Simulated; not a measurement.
NbRu: single-point calculation

- system: NbRu (2 atoms in the cell)
- method: DFT, LDA, plane waves, PAW

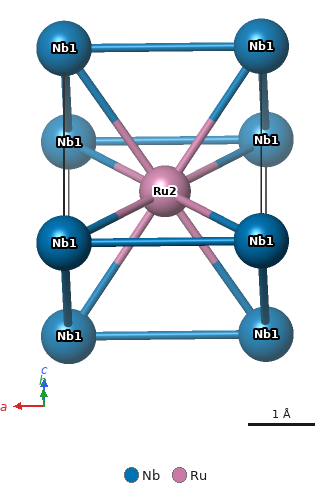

Fig. 1: The input geometry (ball-and-stick view of the cell of the calculation, seen at an oblique angle; atoms are numbered from 1 in the order of the input). An atom can appear more than once, as a periodic image. Near neighbours in the periodic cell (some may lie outside the picture): Nb has 4 Nb at 3.00 Å and 8 Ru at 2.71 Å; Ru has 8 Nb at 2.71 Å and 4 Ru at 3.00 Å.

Input file
```yaml
crystal:
  lattice:
    - [3.0044829631, 0.0, 0.0]
    - [0.0, 3.0044829631, 0.0]
    - [0.0, 0.0, 3.3648821971]
  atoms:
    - { symbol: Nb, position: [0.0, 0.0, 0.0] }
    - { symbol: Ru, position: [0.5, 0.5, 0.5] }
kpoints:
  mp_grid: { grid: [14, 14, 12] }
scf:
  max_iter: 80
hamiltonian:
  xc: lda
  pseudopotentials: { kind: paw }
output:
  forces: true
  stress: true
  eigenvalues: true
  populations: true
```

Launch command:
```bash
dft run input.yaml --threads 1 --pin off --max-ram 2048MiB --backend cpu --events-out ev --progress --plain --runs-dir out
```

The program's output
```
Error: YAML parse error: `scf.occupations.method` is required: fixed only where the cell keeps a band gap throughout the run, explicit beside scf.occupations.values (under evaluate: without them), else a smearing such as fermi_dirac (scf.occupations.width is optional; its entry in the input reference gives the default)
```

What the run reported

```tsv
quantity	value
outcome	refused by the program
space group (tolerance 0.01 Å)	P4/mmm (123)
hardware	1 thread of Arm Neoverse V1, 112 GiB of memory available, shared host
```

This input holds a deliberate fault: no occupation method (`scf.occupations`). The program refused the input: “YAML parse error: `scf.occupations.method` is required: fixed only where the cell keeps a band gap throughout the run, explicit beside scf.occupations.values (under evaluate: without them), else a smearing such as fermi_dirac (scf.occupations.width is optional; its entry in the input reference gives the default)”

Timing: the run behind this (2 atoms in its input) lasted 0.03 s of wall time on one thread of Arm Neoverse V1. The machine was shared with other jobs. The program was a development build.
